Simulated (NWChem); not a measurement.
**Run report: CH$_{3}$Cu, single-point calculation**

- system: CH$_{3}$Cu, SMILES [CH3][Cu]
- method: revPBE/def2-SVPD, RKS (NWChem 7.3.0)

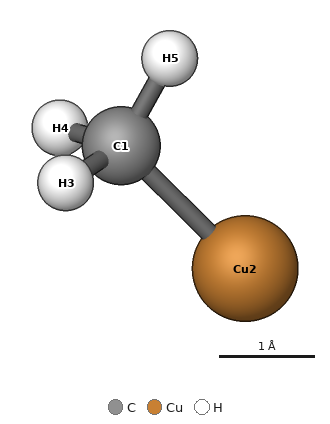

Figure 1. The structure (ball-and-stick view, seen at an oblique angle; atoms are numbered from 1 in the order of the input). Sticks mark near contacts. Bond lengths as drawn: C–Cu 1.90 Å and C–H 1.09 Å.

## Summary

| quantity | value |
| --- | --- |
| outcome | converged |
| total energy | −1680.033360 hartree |
| basis functions | 78 |
| dipole moment | 1.84 D |
| hardware | 1 thread of Intel Xeon (Sapphire Rapids), 16 GiB of memory available, shared host |
| wall time | 14 s |
| peak memory | 0.11 GiB |

## Input file
```
start calc
title "CH3Cu revPBE"
memory total 2200 mb
geometry units angstrom noautosym nocenter noautoz
C       -0.160480       0.003540      -0.055540
Cu       1.635420      -0.036160       0.565660
H       -0.708680      -0.820660       0.404260
H       -0.158180      -0.104660      -1.141540
H       -0.608080       0.957940       0.227160
end
basis spherical bse
* library def2-SVPD
end
dft
xc revpbe cpbe96
grid fine
convergence energy 1e-08
iterations 100
mulliken
noprint "final vectors analysis"
end
task dft
```

Launched with:
```bash
nwchem calc.nw > calc.out
```

## The program's output
```
Northwest Computational Chemistry Package (NWChem) 7.3.0
             --------------------------------------------------------

           Job information
           ---------------

    nwchem branch   = 7.3.0
    use scalapack   = T
    input           = calc.nw
    prefix          = calc.
    data base       = ./calc.db
    status          = startup
    nproc           =        1

           Memory information
           ------------------

    heap     =     72089598 doubles =      550.0 Mbytes
    stack    =     72089595 doubles =      550.0 Mbytes
    global   =    144179200 doubles =     1100.0 Mbytes (distinct from heap & stack)
    total    =    288358393 doubles =     2200.0 Mbytes
    verify   = yes
    hardfail = no

           Directory information
           ---------------------

  0 permanent = .
  0 scratch   = .

                                NWChem Input Module
                                -------------------

                                   CH3Cu revPBE
                                   ------------

 Scaling coordinates for geometry "geometry" by  1.889725989
 (inverse scale =  0.529177249)

                             Geometry "geometry" -> ""
                             -------------------------

 Output coordinates in angstroms (scale by  1.889725989 to convert to a.u.)

  No.       Tag          Charge          X              Y              Z
 ---- ---------------- ---------- -------------- -------------- --------------
    1 C                    6.0000    -0.16048000     0.00354000    -0.05554000
    2 Cu                  29.0000     1.63542000    -0.03616000     0.56566000
    3 H                    1.0000    -0.70868000    -0.82066000     0.40426000
    4 H                    1.0000    -0.15818000    -0.10466000    -1.14154000
    5 H                    1.0000    -0.60808000     0.95794000     0.22716000

      Atomic Mass
      -----------

      C                 12.000000
      Cu                62.929800
      H                  1.007825

 Effective nuclear repulsion energy (a.u.)      76.6427839870

            Nuclear Dipole moment (a.u.)
            ----------------------------
        X                 Y               Z
 ---------------- ---------------- ----------------
    85.0175628016    -1.8798616189    29.4056103686

            XYZ format geometry
            -------------------
     5
 geometry
 C                    -0.16048000     0.00354000    -0.05554000
 Cu                    1.63542000    -0.03616000     0.56566000
 H                    -0.70868000    -0.82066000     0.40426000
 H                    -0.15818000    -0.10466000    -1.14154000
 H                    -0.60808000     0.95794000     0.22716000

 ==============================================================================
                                internuclear distances
 ------------------------------------------------------------------------------
       center one      |      center two      | atomic units |  angstroms
 ------------------------------------------------------------------------------
    2 Cu               |   1 C                |     3.59183  |     1.90072
    3 H                |   1 C                |     2.06253  |     1.09144
    4 H                |   1 C                |     2.06241  |     1.09138
    5 H                |   1 C                |     2.06244  |     1.09140
 ------------------------------------------------------------------------------
                         number of included internuclear distances:          4
 ==============================================================================

 ==============================================================================
                                 internuclear angles
 ------------------------------------------------------------------------------
        center 1       |       center 2       |       center 3       |  degrees
 ------------------------------------------------------------------------------
    2 Cu               |   1 C                |   3 H                |   108.73
    2 Cu               |   1 C                |   4 H                |   108.73
    2 Cu               |   1 C                |   5 H                |   108.73
    3 H                |   1 C                |   4 H                |   110.21
    3 H                |   1 C                |   5 H                |   110.20
    4 H                |   1 C                |   5 H                |   110.20
 ------------------------------------------------------------------------------
                            number of included internuclear angles:          6
 ==============================================================================

 Summary of "ao basis" -> "" (spherical)
 ------------------------------------------------------------------------------
       Tag                 Description            Shells   Functions and Types
 ---------------- ------------------------------  ------  ---------------------
 *                         def2-SVPD                  on all atoms

  pbe96 is a nonlocal functional; adding pw91lda local functional.

                                 NWChem DFT Module
                                 -----------------

                                   CH3Cu revPBE

                      Basis "ao basis" -> "ao basis" (spherical)
                      -----
  [basis functions not shown]

 Summary of "ao basis" -> "ao basis" (spherical)
 ------------------------------------------------------------------------------
       Tag                 Description            Shells   Functions and Types
 ---------------- ------------------------------  ------  ---------------------
 C                         def2-SVPD                 8       20   4s2p2d
 Cu                        def2-SVPD                12       34   5s4p2d1f
 H                         def2-SVPD                 4        8   2s2p

 Summary of "ao basis" -> "ao basis" (spherical)
 ------------------------------------------------------------------------------
       Tag                 Description            Shells   Functions and Types
 ---------------- ------------------------------  ------  ---------------------
 C                         def2-SVPD                 8       20   4s2p2d
 Cu                        def2-SVPD                12       34   5s4p2d1f
 H                         def2-SVPD                 4        8   2s2p

  Caching 1-el integrals
  itol2e modified to match energy
  convergence criterion.
  tol_rho modified to match energy
  convergence criterion.

            General Information
            -------------------
          SCF calculation type: DFT
          Wavefunction type:  closed shell.
          No. of atoms     :     5
          No. of electrons :    38
           Alpha electrons :    19
            Beta electrons :    19
          Charge           :     0
          Spin multiplicity:     1
          Use of symmetry is: off; symmetry adaption is: off
          Maximum number of iterations: 100
          AO basis - number of functions:    78
                     number of shells:    32
          Convergence on energy requested:  1.00D-08
          Convergence on density requested:  1.00D-05
          Convergence on gradient requested:  5.00D-04

              XC Information
              --------------
                        RevPBE Exchange Functional  1.000
            Perdew 1991 LDA Correlation Functional  1.000 local
           PerdewBurkeErnz. Correlation Functional  1.000 non-local

             Grid Information
             ----------------
          Grid used for XC integration:  fine
          Radial quadrature: Mura-Knowles
          Angular quadrature: Lebedev.
          Tag              B.-S. Rad. Rad. Pts. Rad. Cut. Ang. Pts.
          ---              ---------- --------- --------- ---------
          C                   0.70       70          11.0       590
          Cu                  1.35      140          10.0       974
          H                   0.35       60          11.0       590
          Grid pruning is: on
          Number of quadrature shells:   390
          Spatial weights used:  Erf1

          Convergence Information
          -----------------------
          Convergence aids based upon iterative change in
          total energy or number of iterations.
          Levelshifting, if invoked, occurs when the
          HOMO/LUMO gap drops below (HL_TOL):  1.00D-02
          DIIS, if invoked, will attempt to extrapolate
          using up to (NFOCK): 10 stored Fock matrices.

                    Damping( 0%)  Levelshifting(0.5)       DIIS
                  --------------- ------------------- ---------------
          dE  on:    start            ASAP                start
          dE off:    2 iters        100 iters           100 iters

      Screening Tolerance Information
      -------------------------------
          Density screening/tol_rho:  1.00D-11
          AO Gaussian exp screening on grid/accAOfunc:  18
          CD Gaussian exp screening on grid/accCDfunc:  20
          XC Gaussian exp screening on grid/accXCfunc:  20
          Schwarz screening/accCoul:  1.00D-09

      Superposition of Atomic Density Guess
      -------------------------------------

 Sum of atomic energies:       -1677.80844748

      Non-variational initial energy
      ------------------------------

 Total energy =   -1678.153490
 1-e energy   =   -2485.939282
 2-e energy   =     731.143008
 HOMO         =      -0.388866
 LUMO         =      -0.116202

   Time after variat. SCF:      0.4

     ---------------------------------------------
      Total Density - Mulliken Population Analysis
     ---------------------------------------------

    Atom       Charge   Shell Charges
 -----------   ------   -------------------------------------------------------
    1 C    6     6.36   1.99  0.95  0.06 -0.12  1.98  1.44  0.01  0.04
    2 Cu  29    28.95   2.00  2.00  2.00  0.83  0.10  6.00  6.01  0.04  0.00  8.40  1.56  0.00
    3 H    1     0.90   0.66  0.14  0.03  0.07
    4 H    1     0.90   0.66  0.14  0.03  0.07
    5 H    1     0.90   0.66  0.14  0.03  0.07
   Time prior to 1st pass:      0.4

 Grid_pts file          = ./calc.gridpts.0
 Record size in doubles =  12289        No. of grid_pts per rec  =   3070
 Max. records in memory =    138        Max. recs in file   = *********

           Memory utilization after 1st SCF pass:
           Heap Space remaining (MW):       36.83            36833694
          Stack Space remaining (MW):       72.09            72089020

   convergence    iter        energy       DeltaE   RMS-Dens  Diis-err    time
 ---------------- ----- ----------------- --------- --------- ---------  ------
 d= 0,ls=0.0,diis     1  -1679.8470278401 -1.76D+03  2.05D+00  2.12D+00     1.5
 d= 0,ls=0.0,diis     2  -1648.4986697711  3.13D+01  2.05D+00  9.98D+01     2.5
 d= 0,ls=0.0,diis     3  -1680.0103455913 -3.15D+01  7.27D-03  3.40D-01     3.5
 d= 0,ls=0.0,diis     4  -1680.0298059771 -1.95D-02  2.32D-03  3.28D-02     4.5
 d= 0,ls=0.0,diis     5  -1680.0322625752 -2.46D-03  9.66D-04  1.48D-02     5.5
  Resetting Diis
 d= 0,ls=0.0,diis     6  -1680.0331752089 -9.13D-04  7.83D-04  1.43D-03     6.5
 d= 0,ls=0.0,diis     7  -1680.0332698539 -9.46D-05  1.21D-03  5.39D-04     7.5
 d= 0,ls=0.0,diis     8  -1680.0327235366  5.46D-04  8.47D-04  4.29D-03     8.6
 d= 0,ls=0.0,diis     9  -1680.0333563463 -6.33D-04  6.33D-05  3.25D-05     9.6
 d= 0,ls=0.0,diis    10  -1680.0333594167 -3.07D-06  2.14D-05  4.51D-06    10.6
 d= 0,ls=0.0,diis    11  -1680.0333598050 -3.88D-07  5.11D-06  1.04D-07    11.6
 d= 0,ls=0.0,diis    12  -1680.0333598154 -1.04D-08  2.13D-07  1.10D-10    12.7
 d= 0,ls=0.0,diis    13  -1680.0333598155 -2.18D-11  2.47D-08  1.36D-12    13.7

         Total DFT energy =    -1680.033359815458
      One electron energy =    -2491.529527298567
           Coulomb energy =      808.371675538437
    Exchange-Corr. energy =      -73.518292042282
 Nuclear repulsion energy =       76.642783986955

 Numeric. integr. density =       38.000000595926

     Total iterative time =     13.2s

     ---------------------------------------------
      Total Density - Mulliken Population Analysis
     ---------------------------------------------

    Atom       Charge   Shell Charges
 -----------   ------   -------------------------------------------------------
    1 C    6     6.04   1.98  0.92  0.01 -0.19  2.06  1.11  0.02  0.14
    2 Cu  29    28.89   2.00  2.00  2.00  0.95  0.19  6.00  6.01  0.07  0.01  7.80  1.87  0.00
    3 H    1     1.02   0.75  0.16  0.03  0.09
    4 H    1     1.02   0.75  0.16  0.03  0.09
    5 H    1     1.02   0.75  0.16  0.03  0.09

     -------------------------------------------
      Total Density - Lowdin Population Analysis
     -------------------------------------------

    Atom       Charge   Shell Charges
 -----------   ------   -------------------------------------------------------
    1 C    6     6.05   1.96  0.50  0.24  0.14  1.78  1.17  0.04  0.21
    2 Cu  29    28.50   2.00  2.00  1.94  0.47  0.20  5.99  5.88  0.20  0.08  7.59  2.14  0.00
    3 H    1     1.15   0.58  0.19  0.06  0.32
    4 H    1     1.15   0.58  0.19  0.06  0.32
    5 H    1     1.15   0.58  0.19  0.06  0.32

 center of mass
 --------------
 x =   2.41216387 y =  -0.05333643 z =   0.83431180

 moments of inertia (a.u.)
 ------------------
          29.079081366772           3.228492036306         -50.515372237945
           3.228492036306         175.051500048848           1.117034918052
         -50.515372237945           1.117034918052         157.649491045844

     Multipole analysis of the density
     ---------------------------------

     L   x y z        total         alpha         beta         nuclear
     -   - - -        -----         -----         ----         -------
     0   0 0 0     -0.000000    -19.000000    -19.000000     38.000000

     1   1 0 0      0.682889    -42.167337    -42.167337     85.017563
     1   0 1 0     -0.015081      0.932390      0.932390     -1.879862
     1   0 0 1      0.236224    -14.584693    -14.584693     29.405610

     2   2 0 0    -11.584572   -146.161702   -146.161702    280.738832
     2   1 1 0     -0.097380      2.991606      2.991606     -6.080591
     2   1 0 1      1.523450    -46.799644    -46.799644     95.122738
     2   0 2 0    -15.986968    -10.921899    -10.921899      5.856830
     2   0 1 1     -0.033742      1.034868      1.034868     -2.103479
     2   0 0 2    -15.461921    -27.042946    -27.042946     38.623972

 Task  times  cpu:       13.7s     wall:       13.7s
 Total times  cpu:       13.7s     wall:       13.7s
```

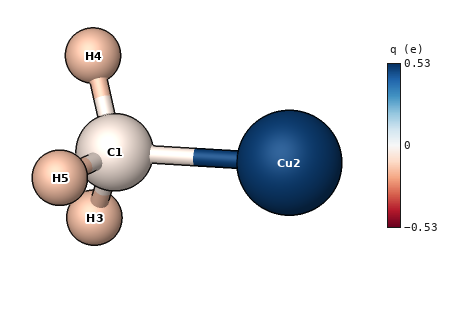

Figure 2. Löwdin charges, as the colour of each atom (ball-and-stick view, seen at a tilt; atoms are numbered from 1 in the order of the input). By element: C −0.05, Cu +0.50 and H −0.15 e.
